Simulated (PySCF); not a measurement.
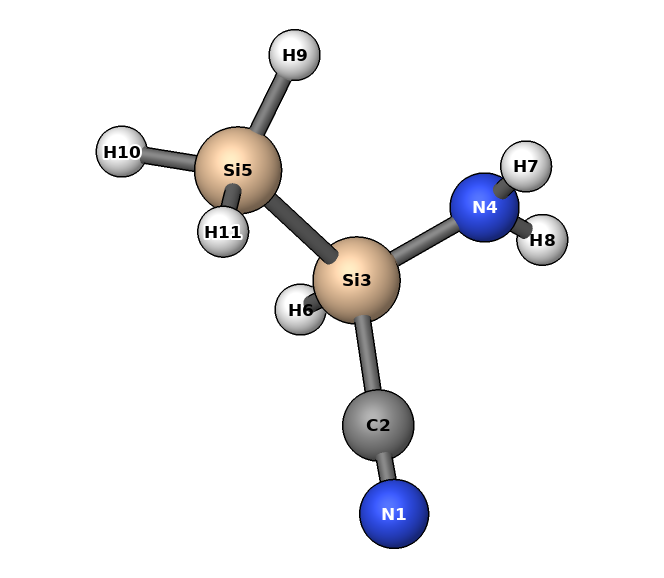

The geometry was computed by an optimisation with PBE0-D3(BJ)/def2-SVP. No frequency run is at hand to confirm it as a minimum. Properties computed with GIAO PBE0/IGLO-III NMR shielding, non-relativistic, gas phase (PySCF 2.14.0). Principal shieldings σ11 ≤ σ22 ≤ σ33, span Ω = σ33 − σ11, skew κ = 3(σiso − σ22)/Ω.

Give the shielding tensors of the C atoms.

| atom | σ11 | σ22 | σ33 | σiso | Ω | κ |
| --- | --- | --- | --- | --- | --- | --- |
| C2 | −68.6 | −64.9 | 289.8 | 52.1 | 358.4 | 0.98 |

Shieldings and span in ppm.

The PBE0/IGLO-III NMR shielding run behind this (11 atoms in its input) took 42 s of wall time on one thread (processor not recorded).
